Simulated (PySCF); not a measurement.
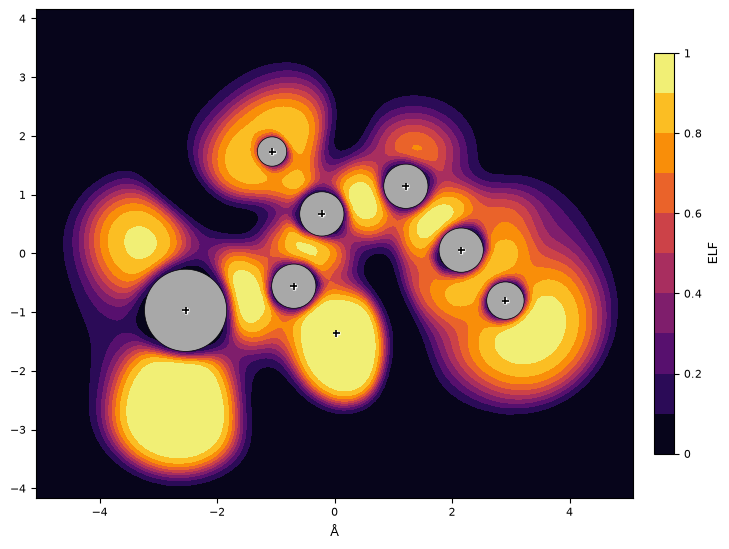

The ELF on a plane through atoms (crosses mark nuclei in the plane; grey discs cover the cores).

Method: PBE0/pcSseg-1, SCF density, gas phase, non-relativistic in PySCF 2.14.0.

Candidates:
A. C$_{4}$H$_{11}$NOSi (SMILES O[SiH2]NC1CCC1)
B. C$_{6}$H$_{10}$BNO
C. C$_{4}$H$_{6}$FNSi (SMILES N#CC/C(F)=C/[SiH3])

**Which system is this?**

Candidate C: C$_{4}$H$_{6}$FNSi on the plane of atoms C3, C4 and F5, which holds N, C, F, Si and H. C–N (1.14 Å): the ELF peaks at about 0.85 between the atoms (a multiple bond). C–C (1.32 Å): the ELF peaks at about 0.90 between the atoms: a multiple bond.

Run times: 3 timed runs behind this (PBE0/pcSseg-1 NMR shielding; inputs of 13 to 19 atoms) took 25 to 78 s of wall time each, on one thread of Arm Neoverse N1 or Arm Neoverse V2. The hosts were shared, so the times are rough.
